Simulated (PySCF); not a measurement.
# CH₁₂SSi₄: what the fields show

```xyz
18

Si    3.0377   -0.7149    0.0103
S     1.6810    0.4070    1.2440
Si   -0.1585   -0.5075    0.5676
C    -1.5166    0.7793    0.5720
Si   -3.0523    0.1355   -0.3200
Si   -0.9364    2.4173   -0.1795
H     2.8266   -2.1832    0.1889
H     4.4106   -0.3444    0.4553
H     2.8577   -0.3756   -1.4318
H     0.0596   -1.0124   -0.8249
H    -0.5086   -1.6629    1.4454
H    -1.7999    0.9698    1.6236
H    -3.3169   -1.2935    0.0388
H    -2.8411    0.2161   -1.7979
H    -4.2462    0.9546    0.0464
H    -2.1309    3.2358   -0.5625
H    -0.1150    3.1958    0.7910
H    -0.1420    2.1440   -1.4150
```

Geometry: PBE0-D3(BJ)/def2-SVP.

Computed with PBE0/pcSseg-1, SCF density, gas phase, non-relativistic in PySCF.

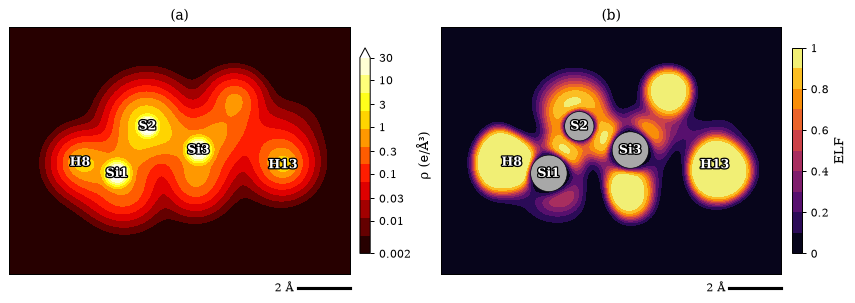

Figure 1. (a) total electron density; (b) electron localisation function on the plane of atoms Si1, S2 and Si3. Grey discs cover the atomic cores in the ELF map.

Question: What do the fields say about this system?

Answer: The plane passes through Si, S and H nuclei. Si–S (2.15 Å): ρ at the midpoint is about 0.81 e/Å³; the ELF peaks at about 0.90 between the atoms (a covalent bond). Si–H (1.49 Å): the density is about 0.79 e/Å³ at the midpoint; the ELF climbs to about 1 towards the hydrogen, as it does in any bond to H. The ELF also peaks beside S2, away from the bonds: lone-pair regions.

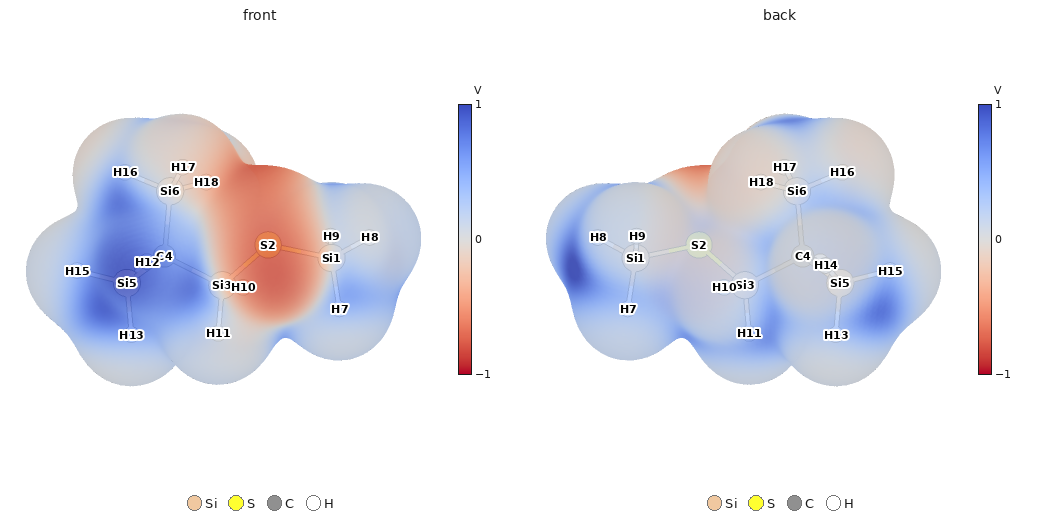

Figure 2. The electrostatic potential painted on the density surface at 0.001 e/bohr³, seen from the front and from behind; red is negative and blue positive.

Question: Where is the surface potential most negative and most positive?

Answer: The most negative region (about −0.7 V) lies over S2, the most positive (about +0.9 V) over Si1 and H12.

Cost: the PBE0/pcSseg-1 NMR shielding run behind this (18 atoms in its input) took 43 s on one thread of Arm Neoverse V1, with a peak memory of 1.1 GiB. The host was shared with other jobs.
